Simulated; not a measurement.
# Cs2CdPbCl6 (ordered model alloy, started on the CsPbCl3 lattice) (P4/mmm): band gap by G0W0 on LDA

Wanted: the gap of Cs2CdPbCl6 (ordered model alloy, started on the CsPbCl3 lattice) (P4/mmm) with a many-body correction, and the time that it takes.

Main program and level: unnamed code; LDA, then G0W0 on it, plane waves, PAW.

### Step 1. Starting point

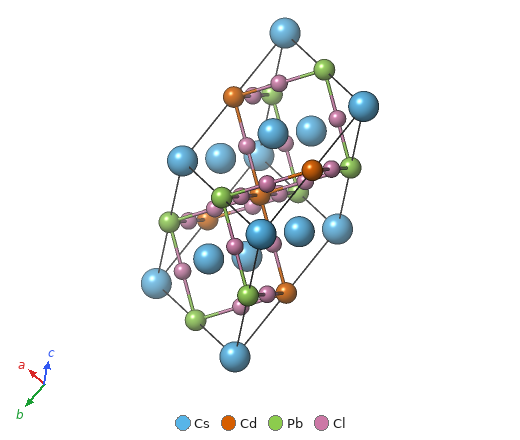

Start, viewed from a free direction; caesium blue, cadmium orange, lead green, chlorine pink. Some periodic images of atoms are drawn too.

The start is a generated structure, not a measured one. Spin-orbit coupling is left out unless a step names it.

The logs state that the PAW files were generated under PBE.

### Step 2. Relaxing the structure

The structure is relaxed first.

This step: DFT, LDA, plane waves, PAW; PAW set soft_1.

input.yaml reads:

```yaml
crystal:
  lattice:
    - [-5.6016001259, 5.6016001259, 5.6016001259]
    - [5.6016001259, -5.6016001259, 5.6016001259]
    - [5.6016001259, 5.6016001259, -5.6016001259]
  atoms:
    - { symbol: Cs, position: [0.0, 0.0, 0.0] }
    - { symbol: Cs, position: [0.5, 0.5, 0.0] }
    - { symbol: Cs, position: [0.5, 0.0, 0.5] }
    - { symbol: Cs, position: [0.0, 0.5, 0.5] }
    - { symbol: Cd, position: [0.5, 0.5, 0.5] }
    - { symbol: Pb, position: [0.0, 0.0, 0.5] }
    - { symbol: Cd, position: [0.0, 0.5, 0.0] }
    - { symbol: Pb, position: [0.5, 0.0, 0.0] }
    - { symbol: Cl, position: [0.25, 0.25, 0.5] }
    - { symbol: Cl, position: [0.75, 0.75, 0.5] }
    - { symbol: Cl, position: [0.75, 0.25, 0.0] }
    - { symbol: Cl, position: [0.25, 0.75, 0.0] }
    - { symbol: Cl, position: [0.5, 0.25, 0.25] }
    - { symbol: Cl, position: [0.0, 0.75, 0.25] }
    - { symbol: Cl, position: [0.0, 0.25, 0.75] }
    - { symbol: Cl, position: [0.5, 0.75, 0.75] }
    - { symbol: Cl, position: [0.25, 0.5, 0.25] }
    - { symbol: Cl, position: [0.75, 0.0, 0.25] }
    - { symbol: Cl, position: [0.75, 0.5, 0.75] }
    - { symbol: Cl, position: [0.25, 0.0, 0.75] }
kpoints:
  mp_grid: { grid: [2, 2, 2] }
hamiltonian:
  xc: lda
  pseudopotentials: { kind: paw, paw: { folder: soft_1 }, xc_functional: pbe }
scf:
  occupations: { method: fermi_dirac, width: 0.02 }
relax:
  f_tol: 0.02
  max_steps: 100
  cell: {}
```

Started as:

```bash
$ dft run input.yaml --threads 4 --pin off --max-ram 17510MiB --backend cpu --events-out ev --progress --plain --runs-dir out
```

Numbers of over 12 decimals in the logs are rounded to 6 here.

The program printed:

```text
Engine: dft, aarch64-unknown-linux-gnu
Pseudopotentials: kind: paw
Pseudopotential: Cs, paw, valence charge 9, recommended cutoff 420 eV (normal), soft_1/Cs.paw
Pseudopotential: Cd, paw, valence charge 20, recommended cutoff 420 eV (normal), soft_1/Cd.paw
Pseudopotential: Pb, paw, valence charge 14, recommended cutoff 420 eV (normal), soft_1/Pb.paw
Pseudopotential: Cl, paw, valence charge 7, recommended cutoff 420 eV (normal), soft_1/Cl.paw
Functional definition: SPW92
  exchange = slater_x
  correlation = pw_c
Crystal: 20 atoms, lattice volume = 703.066 Å³
Basis set: ecut = 420 eV, 13811 PW (Γ)
Bands: 114, of which v1, the nominal top of the filled ones, is band 94 counted from 1 (93 counted from 0)
Symmetry: 32 space group operations
Space group: P4/mmm (ITA 123), of the structure as read, at distance tolerance 8.9e-5 Å
k-points: 4 of 8
Non-local potential: Cs, projectors of the file, l = 0: 3, l = 1: 2, l = 2: 2, l = 3: 2
Non-local potential: Cd, projectors of the file, l = 0: 3, l = 1: 2, l = 2: 2, l = 3: 1
Non-local potential: Pb, projectors of the file, l = 0: 2, l = 1: 2, l = 2: 2, l = 3: 1
Non-local potential: Cl, projectors of the file, l = 0: 2, l = 1: 2, l = 2: 1
PAW form: soft (Blöchl's): semilocal exchange-correlation on the pseudo side does not see the compensation charge
PAW frozen core: Cs, regenerated for the run's functional, and the local potential with it (the file was generated under x = pbe(κ = 0.804, μ = 0.219515), c = pbe(β = 0.066725))
PAW frozen core: Cd, regenerated for the run's functional, and the local potential with it (the file was generated under x = pbe(κ = 0.804, μ = 0.219515), c = pbe(β = 0.066725))
PAW frozen core: Pb, regenerated for the run's functional, and the local potential with it (the file was generated under x = pbe(κ = 0.804, μ = 0.219515), c = pbe(β = 0.066725))
PAW frozen core: Cl, regenerated for the run's functional, and the local potential with it (the file was generated under x = pbe(κ = 0.804, μ = 0.219515), c = pbe(β = 0.066725))
PAW one-centre angular grid: Cs, 194 points (default); XC on 64 Gauss nodes
PAW one-centre angular grid: Cd, 590 points (default); XC on 64 Gauss nodes
PAW one-centre angular grid: Pb, 590 points (default); XC on 64 Gauss nodes
PAW one-centre angular grid: Cl, 110 points (default); XC on 64 Gauss nodes
Initial density: superposition of atomic densities (chi_scale 0.1, normalization cell, long waves kept (reshape's long-wave potential 0.09 eV rms))
Initial wavefunctions: pseudopotential atomic-orbital guess
Functional: x = slater, c = lda
SCF iter   1: F=—  HF=-74030.641955 eV  |F-HF|=—  |Δ(HF+E_count)|=         —  Δρ=4.40e-2  dr2=3.00e1  ethr=3.10e-3  ⟨swp⟩=8.5  Hψ=2127  notcnv=0  defer=23
preconditioner: auto → LDOS  [insulator: Δε(μ)=0.295 eV  Ē_g=11.839 eV  σ=0.020 eV  W_gap=0.50  n_scr=134 (ndim 8)  ℏωp=17.9 eV  f_vac=0.025  D(μ)=6.25/eV (n_scr^D=18)  ε∞_Penn≈3.3  β→1.0]
SCF iter   2: F=—  HF=-74029.812506 eV  |F-HF|=—  |Δ(HF+E_count)|=   8.29e-1  Δρ=5.48e-2  dr2=2.48e1  ethr=3.10e-3  ⟨swp⟩=5.8  Hψ=1204  notcnv=0  defer=52
preconditioner: auto → Resta (q_TF=auto, 2.190 Å⁻¹)  ε∞=3.1  [insulator: Δε(μ)=1.754 eV  Ē_g=12.686 eV  σ=0.020 eV  W_gap=1.00  n_scr=134 (ndim 8)  ℏωp=18.4 eV  f_vac=0.044  D(μ)=0.00/eV (n_scr^D=0)  ε∞_Penn≈3.1  β→0.5]
SCF iter   3: F=—  HF=-74020.766449 eV  |F-HF|=—  |Δ(HF+E_count)|=    9.05e0  Δρ=5.39e-3  dr2=3.07e-1  ethr=3.10e-3  ⟨swp⟩=4.2  Hψ=1188  notcnv=0  defer=59
SCF iter   4: F=—  HF=-74020.670073 eV  |F-HF|=—  |Δ(HF+E_count)|=   9.64e-2  Δρ=2.12e-3  dr2=5.74e-2  ethr=1.64e-4  ⟨swp⟩=3.8  Hψ=724  notcnv=0  defer=55
SCF iter   5: F=—  HF=-74020.652533 eV  |F-HF|=—  |Δ(HF+E_count)|=   1.75e-2  Δρ=6.33e-4  dr2=4.68e-3  ethr=3.05e-5  ⟨swp⟩=3.5  Hψ=782  notcnv=0  defer=55
SCF iter   6: F=—  HF=-74020.651901 eV  |F-HF|=—  |Δ(HF+E_count)|=   6.32e-4  Δρ=2.18e-4  dr2=3.74e-4  ethr=2.49e-6  ⟨swp⟩=2.5  Hψ=693  notcnv=0  defer=55
SCF iter   7: F=—  HF=-74020.651911 eV  |F-HF|=—  |Δ(HF+E_count)|=   1.03e-5  Δρ=5.47e-5  dr2=2.90e-5  ethr=1.99e-7  ⟨swp⟩=2.2  Hψ=751  notcnv=0  defer=55
SCF iter   8: F=—  HF=-74020.652302 eV  |F-HF|=—  |Δ(HF+E_count)|=   3.90e-4  Δρ=1.63e-5  dr2=2.45e-6  ethr=1.54e-8  ⟨swp⟩=2.0  Hψ=659  notcnv=0  defer=55
SCF iter   9: F=—  HF=-74020.652302 eV  |F-HF|=—  |Δ(HF+E_count)|=   1.18e-7  Δρ=3.37e-6  dr2=1.33e-7  ethr=1.30e-9  ⟨swp⟩=2.0  Hψ=729  notcnv=0  defer=55
SCF iter  10: F=-74020.652302 eV  HF=-74020.652302 eV  |F-HF|=3.04e-9  |Δ(HF+E_count)|=   1.84e-8  Δρ=1.04e-6  dr2=1.61e-8  ethr=5.32e-11  ⟨swp⟩=4.8  Hψ=1473  notcnv=0
SCF 1 converged in 10 iterations: F = -74020.652302 eV  dr2 = 1.61e-8
  greatest PAW one-centre occupation: 1.000 electrons in one spin orbital (limit 2), on the Cd atom at site 6 (counted from 0), in its partial waves of l = 0
relax step   1: F+E_penalty+E_count = -74020.65230168 eV  Δ(F+E_penalty+E_count) = +0.000e0 eV  max|allowed force component| = 7.959e-1 eV/Å  Δτ_max = 0.0000 Å  P = -3.578 GPa  Ω = 703.066 Å³  (10 SCF iters, dr2 threshold 1.00e-7 eV, accepted)
[...]
relax step   2: F+E_penalty+E_count = -74022.30659015 eV  Δ(F+E_penalty+E_count) = -1.654e0 eV  max|allowed force component| = 2.098e-1 eV/Å  Δτ_max = 0.1068 Å  P = -1.683 GPa  Ω = 634.978 Å³  energy of the carried Pulay correction = +3.633e-3 eV  (6 SCF iters, dr2 threshold 2.00e-6 eV, accepted)
[...]
relax step   3: F+E_penalty+E_count = -74022.42585690 eV  Δ(F+E_penalty+E_count) = -1.193e-1 eV  max|allowed force component| = 2.031e-1 eV/Å  Δτ_max = 0.0340 Å  P = +1.416 GPa  Ω = 581.176 Å³  energy of the carried Pulay correction = +6.816e-3 eV  (6 SCF iters, dr2 threshold 2.00e-6 eV, accepted)
[...]
relax step   4: F+E_penalty+E_count = -74022.52532759 eV  Δ(F+E_penalty+E_count) = -9.947e-2 eV  max|allowed force component| = 4.744e-2 eV/Å  Δτ_max = 0.0181 Å  P = -0.147 GPa  Ω = 604.359 Å³  energy of the carried Pulay correction = +5.407e-3 eV  (6 SCF iters, dr2 threshold 2.00e-6 eV, accepted)
[...]
relax step   5: F+E_penalty+E_count = -74022.52765451 eV  Δ(F+E_penalty+E_count) = -2.327e-3 eV  max|allowed force component| = 1.384e-2 eV/Å  Δτ_max = 0.0057 Å  P = -0.014 GPa  Ω = 602.315 Å³  energy of the carried Pulay correction = +5.529e-3 eV  (5 SCF iters, dr2 threshold 1.41e-7 eV, accepted)
[...]
relax step   6: F+E_penalty+E_count = -74022.52297192 eV  Δ(F+E_penalty+E_count) = +4.683e-3 eV  max|allowed force component| = 1.381e-2 eV/Å  Δτ_max = 0.0000 Å  P = -0.018 GPa  Ω = 602.315 Å³  stress off target by 4.30e-2 GPa  SCF on the basis re-selected at this cell (its energy is not comparable with the rows above)  (6 SCF iters)
basis re-selected at this cell: Δ(F+E_penalty+E_count) = +4.683e-3 eV, ΔP = -0.004 GPa vs the last step (what re-selecting the basis moved, of the pressure what is left beyond the Pulay correction that the steps carried, after the strain that the cell walked since its last selection, with what the two solves' SCF thresholds leave and, on support functions, any second-order correction that the steps lacked; it is no measure of the basis error at this ecutwfc). The dense FFT grid was sized anew with the basis: this SCF ran on 64×64×64 points, the steps before it on 72×72×72, so part of this shift can come from that change (see relax.cell in the input reference). [rest of the remark cut]
SCF converged after 6 iterations
Free energy (F): -74022.522972 eV
Harris-Foulkes:  -74022.522972 eV  (|F-HF|=5.82e-11)
Internal energy: -74022.522972 eV  (E = F + TS)
E sigma→0 (E₀):  -74022.522972 eV
Fermi energy:    5.572702 eV
--- Per-component energies (eV) ---
  E_band       = -1681.375133
  E_kinetic    = 3880.340019
  E_local      = -16736.709143  (includes V_loc(G=0)·N_el)
  E_nonlocal   = 1372.646855
  E_hartree    = 7081.630723
  E_xc         = -2713.399428
  E_vxc        = -2620.690059  (∫ρ·V_xc dr)
  E_paw        = -55187.953113  (= ΣΔE_a)
  E_vpaw       = -1740.226501  (= ΣTr[D̂ρ^β])
  E_aug_tail   = 0.001958  (compensation charges beyond the density's cutoff)
  E_ewald      = -11723.826874
  E_core_change = 4.746032  (= ΣΔE_core)
  E_smearing   = -0.000000  (= −TS)
  E_closure    = -0.000000  (closes the sum)
  Σ components = -74022.522972   (vs F -74022.522972, Δ=0.00e0)
--- Forces (eV/Å), atoms counted from 1 ---
  atom   1  Cs     0.00000000     0.00000000     0.00000000
  atom   2  Cs     0.00000000     0.00000000     0.00000000
  atom   3  Cs     0.00000000     0.00000000     0.00000000
  atom   4  Cs     0.00000000     0.00000000     0.00000000
  atom   5  Cd    -0.00000000     0.00000000    -0.00000000
  atom   6  Pb     0.00000000     0.00000000    -0.00000000
  atom   7  Cd    -0.00000000     0.00000000     0.00000000
  atom   8  Pb     0.00000000     0.00000000     0.00000000
  atom   9  Cl    -0.00000000     0.00000000    -0.01381004
  atom  10  Cl     0.00000000    -0.00000000     0.01381004
  atom  11  Cl    -0.00000000     0.00000000    -0.01381004
  atom  12  Cl     0.00000000    -0.00000000     0.01381004
  atom  13  Cl    -0.01381004    -0.00000000    -0.00000000
  atom  14  Cl     0.01381004     0.00000000    -0.00000000
  atom  15  Cl    -0.01381004    -0.00000000    -0.00000000
  atom  16  Cl     0.01381004     0.00000000     0.00000000
  atom  17  Cl    -0.00000000    -0.00000000    -0.00000000
  atom  18  Cl    -0.00000000    -0.00000000    -0.00000000
  atom  19  Cl    -0.00000000    -0.00000000    -0.00000000
  atom  20  Cl    -0.00000000    -0.00000000    -0.00000000
  max |Σ_I F_I| component: 6.94e-18 eV/Å
--- Stress (GPa, compression-positive) ---
       -0.004925       0.000000      -0.000000
        0.000000      -0.043041      -0.000000
        0.000000      -0.000000      -0.004925
  P = ⅓ Tr σ = -0.0176 GPa (-0.176 kbar)
--- Relaxed structure (5 steps of the walk, 5 accepted, 1 SCFs on fresh bases) ---
  F+E_penalty+E_count = -74022.52297192 eV   max|allowed force component| = 1.381e-2 eV/Å   (the final SCF, on the basis selected at the relaxed cell)
  cell:  # Å, volume = 602.3153 Å³
    - [-5.283728, 5.393653, 5.283728]
    - [5.283728, -5.393653, 5.283728]
    - [5.283728, 5.393653, -5.283728]
  atoms:
    - { symbol: Cs, position: [-8.361456155146116e-19, -1.378091847792601e-18, -5.419462322779893e-19] }
    - { symbol: Cs, position: [0.5, 0.5, -5.419462322779893e-19] }
    - { symbol: Cs, position: [0.500000, -1.378091847792601e-18, 0.500000] }
    - { symbol: Cs, position: [-8.361456155146112e-19, 0.5, 0.5] }
    - { symbol: Cd, position: [0.5, 0.5, 0.5] }
    - { symbol: Pb, position: [-2.7755575615628914e-17, 0.0, 0.5] }
    - { symbol: Cd, position: [2.7755575615628914e-17, 0.5, 2.7755575615628914e-17] }
    - { symbol: Pb, position: [0.5, 0.0, -2.7755575615628914e-17] }
    - { symbol: Cl, position: [0.261458, 0.261458, 0.5] }
    - { symbol: Cl, position: [0.738542, 0.738542, 0.5] }
    - { symbol: Cl, position: [0.761458, 0.261458, -5.551115123125783e-17] }
    - { symbol: Cl, position: [0.238542, 0.738542, 5.551115123125783e-17] }
    - { symbol: Cl, position: [0.5, 0.261458, 0.261458] }
    - { symbol: Cl, position: [5.551115123125783e-17, 0.738542, 0.238542] }
    - { symbol: Cl, position: [-5.551115123125783e-17, 0.261458, 0.761458] }
    - { symbol: Cl, position: [0.5, 0.738542, 0.738542] }
    - { symbol: Cl, position: [0.250000, 0.5, 0.25] }
    - { symbol: Cl, position: [0.75, 0.0, 0.250000] }
    - { symbol: Cl, position: [0.75, 0.5, 0.75] }
    - { symbol: Cl, position: [0.250000, 0.0, 0.75] }
```

Elapsed: 31 s, on 4 threads of Arm Neoverse V1, shared host; peak memory 1.7 GiB.

Relaxation path:

| step | energy less that of the first step (eV) | largest force component (eV/Å) | pressure (GPa) | volume (Å³) |
| --- | --- | --- | --- | --- |
| 1 | 0.0000 | 0.7960 | -3.58 | 703.07 |
| 2 | -1.6543 | 0.2098 | -1.68 | 634.98 |
| 3 | -1.7736 | 0.2031 | 1.42 | 581.18 |
| 4 | -1.8730 | 0.0474 | -0.15 | 604.36 |
| 5 | -1.8754 | 0.0138 | -0.01 | 602.32 |
| 6* | -1.8707 | 0.0138 | -0.02 | 602.32 |

Relaxation steps marked * repeat the geometry before them on a plane-wave basis chosen anew for their cell, so energy and pressure can jump there.

The run keeps the 32 symmetry operations that it works with, so distortions that break them were not tested.

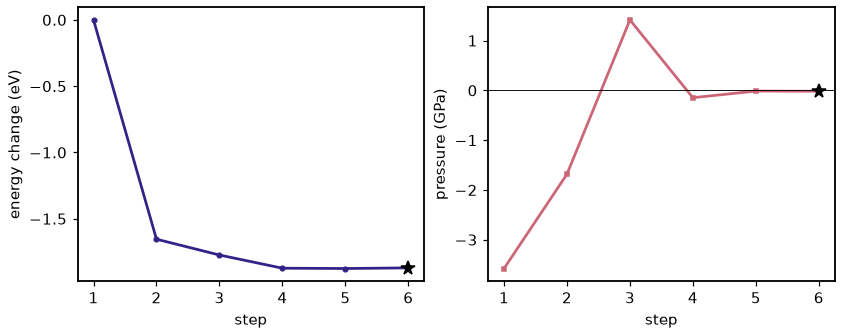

Energy and pressure along the relaxation. Stars mark steps on a basis chosen anew.

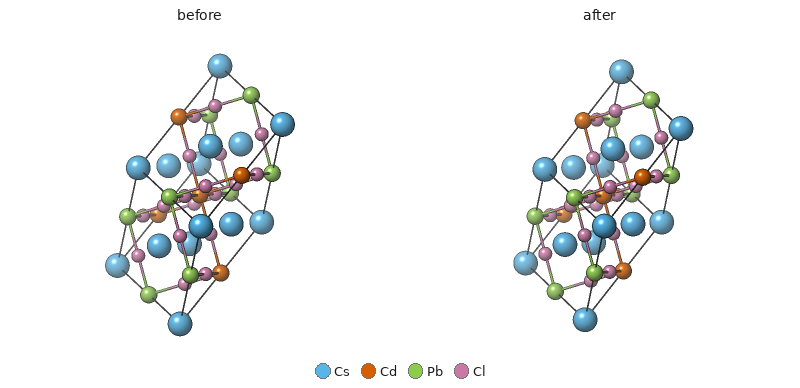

The structure before and after the relaxation, drawn at the same scale.

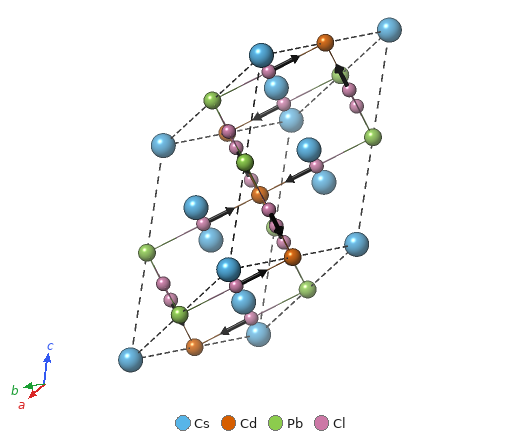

Displacements in the relaxation, exaggerated, measured against the changing cell; the longest in the cell stands for 0.12 Å. Some periodic images of atoms are drawn too.

```csv
cell as run,before,after,change
a (Å),9.702,9.216,-5.0 %
b (Å),9.702,9.216,-5.0 %
c (Å),9.702,9.216,-5.0 %
α (°),109.47,110.03,+0.5 %
β (°),109.47,108.36,-1.0 %
γ (°),109.47,110.03,+0.5 %
volume (Å³/atom),35.15,30.12,-14.3 %
```

The atoms that moved most (Å, as changes of fractional coordinates times the final cell):

```csv
atom,dx,dy,dz,length
Cl13,0.121,0.000,0.000,0.121
Cl11,0.000,0.000,0.121,0.121
Cl9,0.000,0.000,0.121,0.121
Cl15,0.121,0.000,0.000,0.121
Cl12,0.000,0.000,-0.121,0.121
Cl14,-0.121,0.000,0.000,0.121
Cl16,-0.121,0.000,0.000,0.121
Cl10,0.000,0.000,-0.121,0.121
```

[end of part 1 of 2]

[Paths, hosts, dates, memory and timing lines, banners, echoed tables and standing remarks are left out of the program output.]

[Logs are printed without paths, hosts, clocks, repeated set-up lines and the standing remarks that a program may print on its own settings, such as how far it seeks lower states.]

[Runs of the session that timed out or met a known fault of the program may be left out.]

[Cells called generated may have been cut or substituted from an entry of the Crystallography Open Database or the Materials Project.]

[Hosts, paths, dates, database ids (printed as entryN), source tags and the programs' standing remarks are cut or masked in the printed files.]

[Where an RPA ε∞ is given, it is that of the G0W0 mesh and is not shown converged in it. Names of k-points follow the symmetry that the program found, which can be lower than the space group named. Band edges on a path are those of the sampled points; other points can move an edge, and change direct to indirect where valleys lie close.]

[Hybrid gaps are those of their k-mesh and are not shown converged in it.]
